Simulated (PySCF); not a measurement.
# Two runs on C₃H₁₄Si₃

System: C₃H₁₄Si₃, SMILES CCC([SiH3])([SiH3])[SiH3].
Method of run 1: GIAO PBE0/cc-pVDZ NMR shielding, non-relativistic, gas phase (PySCF 2.14.0).

The geometry comes from this level: PBE0-D3(BJ)/def2-SVP. Text and figures count atoms from 1; the logs count them from 0 in places.

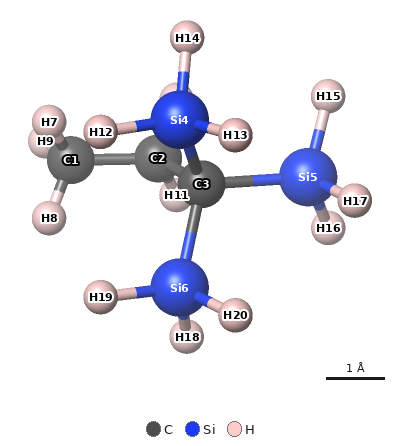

**Figure 1.** The structure as given in the input (ball-and-stick view, seen at a tilt; atoms are numbered from 1 in the order of the input).

**Input, run 1**
```
{"job": {"kind": "nmr", "xc": "PBE0", "basis": "cc-pVDZ", "pop": true}, "charge": 0, "multiplicity": 1}
C     -2.295384    -0.114484    -0.625156
C     -0.919631    -0.722112    -0.863266
C      0.245144    -0.091362    -0.051985
Si     0.493738     1.740643    -0.472116
Si     1.837903    -1.007827    -0.518558
Si    -0.003964    -0.289240     1.817147
H     -2.323076     0.955212    -0.886420
H     -2.606842    -0.202515     0.427723
H     -3.054549    -0.623523    -1.237659
H     -0.682754    -0.653992    -1.940837
H     -0.965661    -1.803828    -0.640290
H     -0.588579     2.605585     0.091579
H      1.797662     2.218120     0.082598
H      0.507287     1.908565    -1.959890
H      2.075202    -0.880096    -1.991432
H      1.693859    -2.461819    -0.190859
H      3.020695    -0.461460     0.211933
H     -0.384424    -1.705864     2.117235
H     -1.075592     0.610209     2.346353
H      1.264931     0.036039     2.538244
```

The first line tells a small driver script what to run in PySCF; the rest is the geometry in Å.

Hardware: 1 CPU thread, shared host.

**Output (run 1)**
```
coarse grid: 16816 points
cycle   1  E = -990.6221660608  dE =  5.371e-02  |g| = 3.495e-01  |ddm| = 7.382e+00
cycle   2  E = -990.6001890876  dE =  2.198e-02  |g| = 4.450e-01  |ddm| = 1.470e+00
cycle   3  E = -990.6544964328  dE = -5.431e-02  |g| = 6.189e-02  |ddm| = 7.908e-01
cycle   4  E = -990.6554814079  dE = -9.850e-04  |g| = 2.438e-02  |ddm| = 1.411e-01
cycle   5  E = -990.6556364851  dE = -1.551e-04  |g| = 4.721e-03  |ddm| = 4.736e-02
cycle   6  E = -990.6556424298  dE = -5.945e-06  |g| = 1.085e-03  |ddm| = 1.098e-02
final grid: 144616 points
cycle   7  E = -990.6763821381  dE = -1.475e-05  |g| = 7.304e-03  |ddm| = 5.138e-02
cycle   8  E = -990.6763684794  dE =  1.366e-05  |g| = 1.011e-02  |ddm| = 2.923e-02
cycle   9  E = -990.6763965557  dE = -2.808e-05  |g| = 8.889e-04  |ddm| = 1.712e-02
cycle  10  E = -990.6763967679  dE = -2.122e-07  |g| = 1.762e-04  |ddm| = 1.608e-03
cycle  11  E = -990.6763967757  dE = -7.876e-09  |g| = 3.959e-05  |ddm| = 3.498e-04
cycle  12  E = -990.6763967762  dE = -4.870e-10  |g| = 1.372e-05  |ddm| = 9.635e-05
converged SCF energy = -990.6763967762

GIAO shielding tensors (ppm)
atom      isotropic    diamagn.    paramagn.     s11        s22        s33       span
  0 C      181.254     246.289     -65.035    174.192    175.578    193.993     19.801
  1 C      165.427     244.474     -79.047    156.843    157.266    182.172     25.329
  2 C      200.980     239.636     -38.656    188.975    190.289    223.677     34.702
  3 Si     473.975     883.932    -409.957    432.135    458.503    531.287     99.152
  4 Si     467.494     883.578    -416.083    431.033    438.513    532.937    101.905
  5 Si     473.883     883.965    -410.082    431.689    458.711    531.248     99.559
  6 H       30.281      31.146      -0.865     25.398     30.148     35.297      9.899
  7 H       30.281      31.189      -0.908     25.394     30.162     35.289      9.894
  8 H       30.243      27.639       2.604     25.693     27.199     37.838     12.146
  9 H       29.596      31.673      -2.078     24.336     29.262     35.188     10.852
 10 H       29.596      31.714      -2.118     24.342     29.259     35.186     10.844
 11 H       27.070      31.206      -4.137     23.559     25.275     32.374      8.815
 12 H       27.356      30.765      -3.409     23.863     25.342     32.863      9.001
 13 H       27.397      30.881      -3.484     24.224     24.886     33.081      8.856
 14 H       27.401      30.414      -3.013     23.943     25.325     32.935      8.991
 15 H       27.397      30.424      -3.027     23.932     25.329     32.931      8.999
 16 H       27.277      30.564      -3.287     23.811     25.008     33.011      9.200
 17 H       27.401      30.933      -3.533     24.232     24.888     33.081      8.849
 18 H       27.070      31.234      -4.164     23.564     25.269     32.377      8.813
 19 H       27.356      30.794      -3.438     23.861     25.341     32.865      9.004
```

For run 2 the input was changed thus:
```diff
-"basis": "cc-pVDZ"
+"basis": "aug-cc-pVDZ"
```

Predict how the results change.

The total energy of run 2 is 6.7 kcal/mol lower, which measures the change of settings and not a stability. The LUMO goes from 0.43 to −0.20 eV. Of all shieldings, the largest change is that of Si5, by −10.2 ppm. Diffuse functions give room to the loosely bound empty orbitals, which lowers the LUMO. The number of SCF iterations is the same. The basis functions go from 166 to 276.

**Output (run 2)**
```
coarse grid: 16816 points
cycle   1  E = -990.6308488336  dE =  4.164e-02  |g| = 3.621e-01  |ddm| = 1.156e+01
cycle   2  E = -990.6042154975  dE =  2.663e-02  |g| = 4.693e-01  |ddm| = 2.338e+00
cycle   3  E = -990.6648128479  dE = -6.060e-02  |g| = 6.653e-02  |ddm| = 1.287e+00
cycle   4  E = -990.6659698932  dE = -1.157e-03  |g| = 2.559e-02  |ddm| = 2.657e-01
cycle   5  E = -990.6661399994  dE = -1.701e-04  |g| = 5.132e-03  |ddm| = 6.615e-02
cycle   6  E = -990.6661469469  dE = -6.948e-06  |g| = 1.235e-03  |ddm| = 1.687e-02
final grid: 144616 points
cycle   7  E = -990.6870445594  dE = -2.842e-05  |g| = 7.353e-03  |ddm| = 3.031e-01
cycle   8  E = -990.6870301672  dE =  1.439e-05  |g| = 1.026e-02  |ddm| = 4.803e-02
cycle   9  E = -990.6870591107  dE = -2.894e-05  |g| = 9.236e-04  |ddm| = 2.640e-02
cycle  10  E = -990.6870593394  dE = -2.288e-07  |g| = 2.231e-04  |ddm| = 2.775e-03
cycle  11  E = -990.6870593518  dE = -1.240e-08  |g| = 5.490e-05  |ddm| = 7.836e-04
cycle  12  E = -990.6870593528  dE = -9.497e-10  |g| = 1.656e-05  |ddm| = 2.797e-04
converged SCF energy = -990.6870593528

GIAO shielding tensors (ppm)
atom      isotropic    diamagn.    paramagn.     s11        s22        s33       span
  0 C      180.582     214.869     -34.287    174.068    174.308    193.370     19.302
  1 C      164.243     191.315     -27.072    155.492    156.386    180.850     25.358
  2 C      199.802     207.555      -7.753    187.364    189.772    222.269     34.905
  3 Si     464.819     897.858    -433.039    419.935    449.610    524.912    104.977
  4 Si     457.260     897.783    -440.523    420.882    425.696    525.202    104.320
  5 Si     464.756     897.906    -433.150    419.498    449.911    524.859    105.361
  6 H       30.239      32.808      -2.570     25.448     30.058     35.210      9.762
  7 H       30.238      32.804      -2.565     25.443     30.070     35.202      9.759
  8 H       30.197      30.921      -0.724     25.679     27.145     37.767     12.088
  9 H       29.563      32.103      -2.540     24.413     29.265     35.012     10.599
 10 H       29.564      32.017      -2.453     24.418     29.262     35.011     10.594
 11 H       26.990      32.459      -5.468     23.545     25.247     32.179      8.633
 12 H       27.279      31.474      -4.195     23.909     25.331     32.596      8.687
 13 H       27.372      31.296      -3.924     24.294     24.906     32.916      8.622
 14 H       27.343      31.557      -4.213     23.972     25.328     32.730      8.758
 15 H       27.340      31.596      -4.256     23.961     25.331     32.727      8.766
 16 H       27.196      30.794      -3.598     23.804     25.041     32.743      8.939
 17 H       27.375      31.363      -3.988     24.302     24.907     32.917      8.615
 18 H       26.990      32.488      -5.497     23.549     25.241     32.180      8.631
 19 H       27.278      31.537      -4.259     23.907     25.329     32.598      8.691
```

**The two runs side by side**

| quantity | run 1 | run 2 |
| --- | --- | --- |
| outcome | converged | converged |
| total energy (hartree) | −990.676397 | −990.687059 |
| HOMO (eV) | −8.23 | −8.27 |
| LUMO (eV) | 0.43 | −0.20 |
| dipole moment (D) | 1.04 | 1.01 |
| shielding of C1 (ppm) | 181.3 | 180.6 |
| shielding of C2 (ppm) | 165.4 | 164.2 |
| shielding of C3 (ppm) | 201.0 | 199.8 |
| shielding of Si4 (ppm) | 474.0 | 464.8 |
| shielding of Si5 (ppm) | 467.5 | 457.3 |
| shielding of Si6 (ppm) | 473.9 | 464.8 |
| shielding of H17 (ppm) | 27.3 | 27.2 |
| SCF iterations | 12 | 12 |
| basis functions | 166 | 276 |
| wall time (shared host) | 24 s | 52 s |
